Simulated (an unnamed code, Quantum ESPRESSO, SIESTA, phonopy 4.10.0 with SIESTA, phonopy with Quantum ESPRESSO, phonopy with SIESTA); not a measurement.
# K3HSe (Pm-3m): modes at Γ in several programs, part 2 of 2

Aim: the zone-centre modes of K3HSe (Pm-3m) from the forces on displaced atoms, in more than one program.

Quantum ESPRESSO 7.5; DFT LDA, plane waves, GBRV ultrasoft pseudopotentials (first level; the others are named where they enter).

So far. Step 5 (Force constants by phonopy, Quantum ESPRESSO LDA (own …): The lowest optical mode at Γ is imaginary, 258i cm⁻¹. Step 6 (Forces on displaced atoms, SIESTA LDA DZP): The largest force components lie between 0.0036 and 0.057 eV/Å; forces this small want a tight SCF.

The structure was built from a prototype and need not be the compound's stable phase.

**7. Force constants by phonopy, SIESTA LDA DZP**

Level of this step: DFT LDA, numerical atomic orbitals (DZP), PseudoDojo norm-conserving pseudopotentials converted to PSML (phonopy 4.10.0 with SIESTA).

File phonons.py:

```python
import numpy as np
import phonopy

ph = phonopy.load('phonopy_disp.yaml', produce_fc=False, is_nac=False)
f = np.load('forces.npy')
ph.forces = f - f.mean(axis=1, keepdims=True)
ph.produce_force_constants()
ph.symmetrize_force_constants()
ph.run_qpoints([[0, 0, 0]])
print('THz', np.round(ph.qpoints.frequencies[0], 3))
ph.set_irreps([0, 0, 0], degeneracy_tolerance=0.05)
ph.show_irreps()
```

Command:

```
python phonons.py
```

Output:

```text
THz [-7.389 -7.389 -7.389 -2.214 -2.214 -2.214 -0.    -0.    -0.     3.309
  3.309  3.309  7.52   7.52   7.52 ]

-------------------------------
  Irreducible representations
-------------------------------
q-point: [0. 0. 0.]
Point group: m-3m
Point group at q-point: m-3m

Original rotation matrices:

     1         2         3         4         5         6
 --------  --------  --------  --------  --------  --------
  1  0  0  -1  0  0   0 -1  0   0  1  0  -1  0  0   1  0  0
  0  1  0   0 -1  0   1  0  0  -1  0  0   0 -1  0   0  1  0
  0  0  1   0  0 -1   0  0  1   0  0 -1   0  0  1   0  0 -1

     7         8         9        10        11        12
 --------  --------  --------  --------  --------  --------
  0  1  0   0 -1  0   1  0  0  -1  0  0   0 -1  0   0  1  0
 -1  0  0   1  0  0   0 -1  0   0  1  0  -1  0  0   1  0  0
  0  0  1   0  0 -1   0  0 -1   0  0  1   0  0 -1   0  0  1

    13        14        15        16        17        18
 --------  --------  --------  --------  --------  --------
 -1  0  0   1  0  0   0  1  0   0 -1  0   0  0  1   0  0 -1
  0  1  0   0 -1  0   1  0  0  -1  0  0   1  0  0  -1  0  0
  0  0 -1   0  0  1   0  0 -1   0  0  1   0  1  0   0 -1  0

    19        20        21        22        23        24
 --------  --------  --------  --------  --------  --------
  0  0  1   0  0 -1   0  0  1   0  0 -1   0  0  1   0  0 -1
  0 -1  0   0  1  0  -1  0  0   1  0  0   0  1  0   0 -1  0
  1  0  0  -1  0  0   0 -1  0   0  1  0  -1  0  0   1  0  0

    25        26        27        28        29        30
 --------  --------  --------  --------  --------  --------
  0  0 -1   0  0  1   0  0 -1   0  0  1   0  0 -1   0  0  1
  1  0  0  -1  0  0   0 -1  0   0  1  0  -1  0  0   1  0  0
  0 -1  0   0  1  0  -1  0  0   1  0  0   0  1  0   0 -1  0

    31        32        33        34        35        36
 --------  --------  --------  --------  --------  --------
  0  0 -1   0  0  1   0  1  0   0 -1  0   1  0  0  -1  0  0
[...]
37        38        39        40        41        42
 --------  --------  --------  --------  --------  --------
[...]
43        44        45        46        47        48
 --------  --------  --------  --------  --------  --------
[...]
Transformation matrix:

 1.000  0.000  0.000
 0.000  1.000  0.000
 0.000  0.000  1.000

Rotation matrices after transformation matrix:

     E         i        C4        S4       C4^2       sgh
 --------  --------  --------  --------  --------  --------
[...]
C4        S4       C4^2       sgh       C2        sgd
 --------  --------  --------  --------  --------  --------
[...]
C4^2       sgh       C2        sgd       C3        S6
 --------  --------  --------  --------  --------  --------
[...]
C2        sgd       C3        S6        C4        S4
 --------  --------  --------  --------  --------  --------
[...]
C3        S6        C2        sgd       C3        S6
 --------  --------  --------  --------  --------  --------
[...]
C4        S4        C3        S6        C4        S4
 --------  --------  --------  --------  --------  --------
[...]
0  1  0   0 -1  0   0  0  1   0  0 -1   0  0  1   0  0 -1
  1  0  0  -1  0  0   1  0  0  -1  0  0   0 -1  0   0  1  0

    C3        S6        C2        sgd       C3        S6
 --------  --------  --------  --------  --------  --------
  0 -1  0   0  1  0  -1  0  0   1  0  0   0 -1  0   0  1  0
  0  0  1   0  0 -1   0  0  1   0  0 -1   0  0 -1   0  0  1
 -1  0  0   1  0  0   0  1  0   0 -1  0   1  0  0  -1  0  0

    C2        sgd       C3        S6        C4        S4
 --------  --------  --------  --------  --------  --------
 -1  0  0   1  0  0   0  1  0   0 -1  0   1  0  0  -1  0  0
  0  0 -1   0  0  1   0  0 -1   0  0  1   0  0 -1   0  0  1
  0 -1  0   0  1  0  -1  0  0   1  0  0   0  1  0   0 -1  0

Character table:

  1 (  -7.389): T1u
    ( 3,   0.0) ( 3, 180.0) ( 1,   0.0) ( 1, 180.0) ( 1, 180.0) ( 1,   0.0)
    ( 1,   0.0) ( 1, 180.0) ( 1, 180.0) ( 1,   0.0) ( 1, 180.0) ( 1,   0.0)
    ( 1, 180.0) ( 1,   0.0) ( 1, 180.0) ( 1,   0.0) ( 0,   0.0) ( 0,   0.0)
    ( 1, 180.0) ( 1,   0.0) ( 0,   0.0) ( 0,   0.0) ( 1,   0.0) ( 1, 180.0)
    ( 0,   0.0) ( 0,   0.0) ( 1, 180.0) ( 1,   0.0) ( 0,   0.0) ( 0,   0.0)
    ( 1,   0.0) ( 1, 180.0) ( 0,   0.0) ( 0,   0.0) ( 1,   0.0) ( 1, 180.0)
    ( 0,   0.0) ( 0,   0.0) ( 1, 180.0) ( 1,   0.0) ( 0,   0.0) ( 0,   0.0)
    ( 1, 180.0) ( 1,   0.0) ( 0,   0.0) ( 0,   0.0) ( 1,   0.0) ( 1, 180.0)

  4 (  -2.214): T2u
    ( 3,   0.0) ( 3, 180.0) ( 1, 180.0) ( 1,   0.0) ( 1, 180.0) ( 1,   0.0)
    ( 1, 180.0) ( 1,   0.0) ( 1, 180.0) ( 1,   0.0) ( 1,   0.0) ( 1, 180.0)
    ( 1, 180.0) ( 1,   0.0) ( 1,   0.0) ( 1, 180.0) ( 0,   0.0) ( 0,   0.0)
    ( 1,   0.0) ( 1, 180.0) ( 0,   0.0) ( 0,   0.0) ( 1, 180.0) ( 1,   0.0)
    ( 0,   0.0) ( 0,   0.0) ( 1,   0.0) ( 1, 180.0) ( 0,   0.0) ( 0,   0.0)
    ( 1, 180.0) ( 1,   0.0) ( 0,   0.0) ( 0,   0.0) ( 1, 180.0) ( 1,   0.0)
    ( 0,   0.0) ( 0,   0.0) ( 1,   0.0) ( 1, 180.0) ( 0,   0.0) ( 0,   0.0)
    ( 1,   0.0) ( 1, 180.0) ( 0,   0.0) ( 0,   0.0) ( 1, 180.0) ( 1,   0.0)

  7 (  -0.000): T1u
[...]
10 (   3.309): T1u
[...]
13 (   7.520): T1u
    ( 3,   0.0) ( 3, 180.0) ( 1,   0.0) ( 1, 180.0) ( 1, 180.0) ( 1,   0.0)
    ( 1,   0.0) ( 1, 180.0) ( 1, 180.0) ( 1,   0.0) ( 1, 180.0) ( 1,   0.0)
    ( 1, 180.0) ( 1,   0.0) ( 1, 180.0) ( 1,   0.0) ( 0,   0.0) ( 0,   0.0)
    ( 1, 180.0) ( 1,   0.0) ( 0,   0.0) ( 0,   0.0) ( 1,   0.0) ( 1, 180.0)
    ( 0,   0.0) ( 0,   0.0) ( 1, 180.0) ( 1,   0.0) ( 0,   0.0) ( 0,   0.0)
    ( 1,   0.0) ( 1, 180.0) ( 0,   0.0) ( 0,   0.0) ( 1,   0.0) ( 1, 180.0)
    ( 0,   0.0) ( 0,   0.0) ( 1, 180.0) ( 1,   0.0) ( 0,   0.0) ( 0,   0.0)
    ( 1, 180.0) ( 1,   0.0) ( 0,   0.0) ( 0,   0.0) ( 1,   0.0) ( 1, 180.0)
```

Numbers from this step:

```
highest optical zone-centre mode (no LO-TO term) : 250.8 cm⁻¹
lowest optical zone-centre mode                  : -246.5 cm⁻¹
```

No LO-TO term; unit eigenvectors of the mass-weighted matrix. The modes at Γ (shares of kinetic energy by element, %) (negative means imaginary):

```
mode  frequency (cm⁻¹)  symmetry  H %  Se %  K %
   1            -246.5       T1u   86     2   12
   2            -246.5       T1u   86     2   12
   3            -246.5       T1u   86     2   12
   4             -73.9       T2u    0     0  100
   5             -73.9       T2u    0     0  100
   6             -73.9       T2u    0     0  100
   7               0.0       T1u    1    40   59
   8               0.0       T1u    1    40   59
   9               0.0       T1u    1    40   59
  10             110.4       T1u   14    30   57
  11             110.4       T1u   14    30   57
  12             110.4       T1u   14    30   57
  13             250.8       T1u    0    28   72
  14             250.8       T1u    0    28   72
  15             250.8       T1u    0    28   72
```

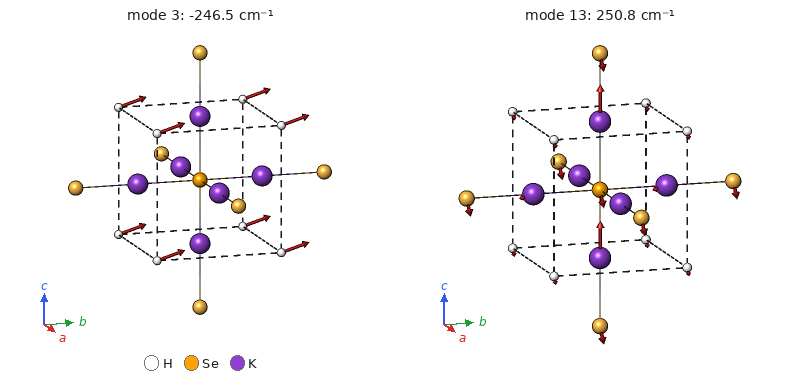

Displacement patterns of modes 3 and 13 at Γ; arrows are exaggerated. Some periodic images of atoms are drawn too.

The highest optical mode goes from 212 cm⁻¹ in the first level to 251 cm⁻¹ in the same cell.

**8. The two compared: Quantum ESPRESSO LDA GBRV ultrasoft 40 (own cell) and SIESTA LDA DZP**

Both runs label their modes, so like is set beside like.

Numbers from this step:

* root-mean-square difference: 28.24 cm⁻¹
* largest difference: 38.61 cm⁻¹

Optical modes, paired by symmetry label. Frequencies side by side, by row:

```
q (reciprocal lattice)  mode  Quantum ESPRESSO LDA GBRV ultrasoft 40 (own cell) (cm⁻¹)  SIESTA LDA DZP (cm⁻¹)
                 0 0 0     1                                                    -257.9                 -246.5
                 0 0 0     2                                                    -257.9                 -246.5
                 0 0 0     3                                                    -257.9                 -246.5
                 0 0 0     4                                                    -35.26                 -73.86
                 0 0 0     5                                                    -35.26                 -73.86
                 0 0 0     6                                                    -35.26                 -73.86
                 0 0 0    10                                                     101.6                  110.4
                 0 0 0    11                                                     101.6                  110.4
                 0 0 0    12                                                     101.6                  110.4
                 0 0 0    13                                                     212.2                  250.8
                 0 0 0    14                                                     212.2                  250.8
                 0 0 0    15                                                     212.2                  250.8
```

The largest difference on the solved modes is 38.6 cm⁻¹, 15 % of the first level's largest frequency in size, on a mode that goes from 212 to 251 cm⁻¹.

**9. The ladder**

Results are set side by side.

Optical modes at the zone centre, no LO-TO term. Levels:

```
                                            level  volume (Å³/atom)  highest (cm⁻¹)  median (cm⁻¹)  lowest optical (cm⁻¹)  imaginary modes
Quantum ESPRESSO LDA GBRV ultrasoft 40 (own cell)             43.61           212.2           33.2                 -257.9                6
                                   SIESTA LDA DZP             43.61           250.8           18.3                 -246.5                6
```

The highest mode spans 212.2 to 250.8 cm⁻¹ over the rows.

**10. Results**

```
space group after relaxation                                                       : Pm-3m
highest and lowest optical mode, Quantum ESPRESSO LDA GBRV ultrasoft 40 (own cell) : 212 and -258 cm⁻¹
highest and lowest optical mode, SIESTA LDA DZP                                    : 251 and -246 cm⁻¹
highest optical zone-centre mode (no LO-TO term) (first level)                     : 212.2 cm⁻¹
```

With Quantum ESPRESSO LDA the optical modes of K3HSe at the zone centre run from 258i to 212 cm⁻¹, so the structure is a saddle point at this level. Without the LO-TO term the highest polar mode is the transverse one. In the first level's cell, SIESTA LDA DZP misses Quantum ESPRESSO LDA GBRV ultrasoft 40 by 11 % of its largest frequency in size (root mean square). Imaginary modes count as negative numbers here; near zero a small change of the force constants moves a frequency far, so these shares overstate differences in soft modes and another measure could rank the levels otherwise. Every level has imaginary modes at the zone centre, so this structure is a saddle point. No LO-TO term was added to the displaced-cell results, so polar modes near Γ lack their splitting. These are harmonic frequencies at zero temperature: anharmonic shifts and linewidths and thermal expansion are left out. The unnamed code's run uses PAW files made for PBE under another functional. The structure is a hypothetical one, built on a prototype.

Measured cost of this study's runs, whether or not they are used above (LDA, K3HSe, 5 atoms, k-mesh 4×4×4), all on 2 threads of Intel Xeon at 2.60GHz (Ice Lake), shared host:

| program | run | cutoff | basis | supercell | wall time |
| --- | --- | --- | --- | --- | --- |
| unnamed code | SCF | 420 eV | – | – | 3 s |

[Host names and launcher messages were left out of these logs when they were recorded.]

[Logs are printed without paths, hosts, clocks, repeated set-up lines and the standing remarks that a program may print on its own settings, such as how far it seeks lower states.]

[Hosts, paths, dates, database ids (printed as entryN), source tags and the programs' standing remarks are cut or masked in the printed files.]
